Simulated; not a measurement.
**CH₅F₂NOSi: density, localisation and related maps**

```xyz
11

N    -0.2015   -1.9145    0.8518
C    -0.3891   -0.5351    0.6672
F     0.5993    0.1515    1.3484
O    -0.2969   -0.1411   -0.6790
Si    0.0553    1.4041   -1.1908
F    -0.9580    2.4367   -0.4547
H     0.6038   -2.2328    0.3115
H    -1.0204   -2.4350    0.5453
H    -1.3626   -0.2181    1.0828
H     1.4382    1.8219   -0.8640
H    -0.2200    1.4042   -2.6456
```

These are results of RKS r2SCAN-D4/def2-SVP, not measurements.

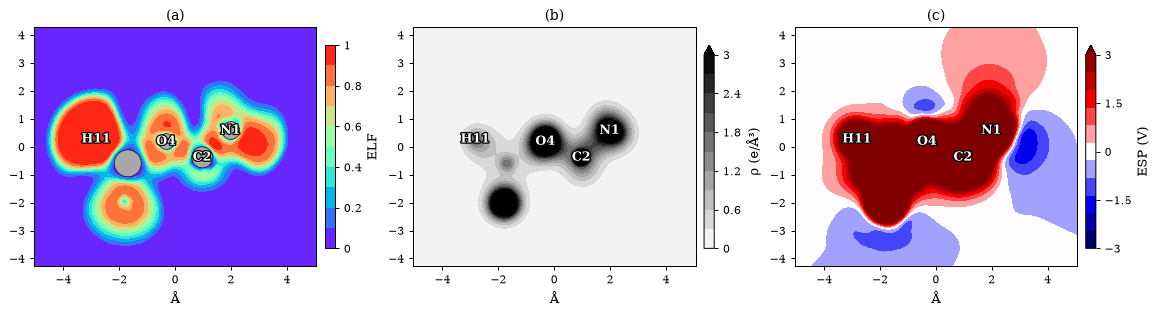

Figure 1. (a) electron localisation function; (b) electron density; (c) electrostatic potential on the plane of atoms N1, C2 and O4. Grey discs cover the atomic cores in the ELF map.

> Read the bonding off the picture.

- The section cuts through N, C, O and H sites.
- C–N (1.40 Å): ρ is about 2.2 e/Å³ halfway; the ELF peaks at about 0.95 between the atoms; localised, covalent bonding.
- C–O (1.41 Å): the density is about 2.1 e/Å³ at the midpoint, with its minimum of 1.8 e/Å³ about 0.5 Å from C; the ELF peaks at about 0.90 between the atoms (a shared but strongly polarised pair).
- The ELF also peaks beside F6, N1 and O4, away from the bonds: lone-pair regions.
- In this plane, outside the dense part of the molecule, the potential is most negative (−1.9 V) near N1.

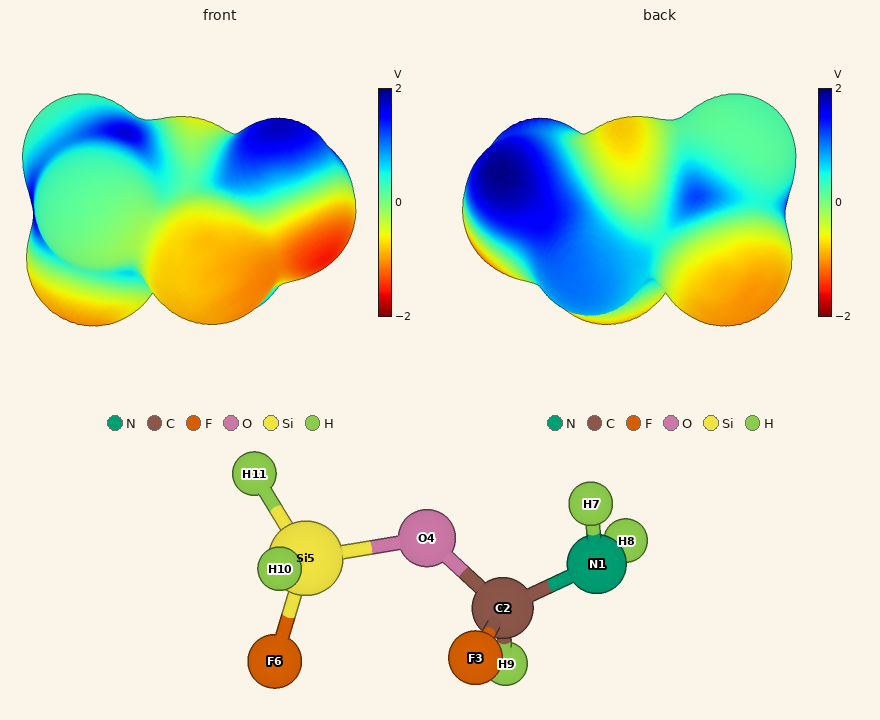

Figure 2. The molecular electrostatic potential painted on the density surface at 0.002 e/bohr³, seen from the front and from behind; red is negative and blue positive. The bare structure is drawn below in the same view.

> Describe the electrostatic potential map.

The most negative region (about −1.5 V) lies over N1, the most positive (about +1.9 V) over H8. N1 is a likely acceptor of a hydrogen bond.

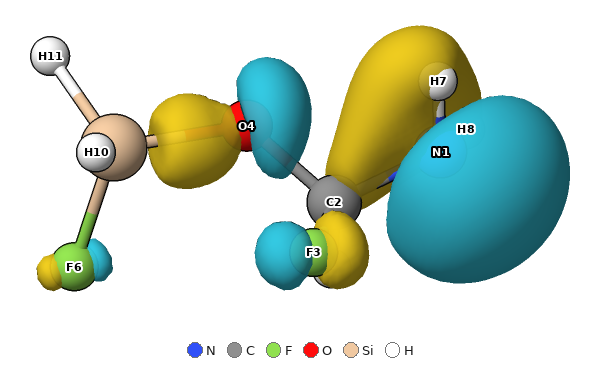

Figure 3. The HOMO at ±0.1 Å⁻³ᐟ² (yellow and cyan are the two phases), seen across its widest extent.

> Where does this orbital lie, and at what energy?

It lies mainly on N1 (about 70 %), O4 (about 5 %) and C2 (about 5 %); largely a lone pair of N1. Its energy is −6.79 eV.

The r2SCAN-D4/def2-SVP relaxation behind this (11 atoms in its input) needed 48 s on 2 threads of Intel Xeon Platinum 8488C (Sapphire Rapids), with a peak memory of 0.22 GiB. Launch command: `dft run input.yaml --threads 2 --pin off --max-ram 3072MiB --backend cpu --events-out ev --progress --plain --runs-dir out`. The host was shared, and the program was a development build.
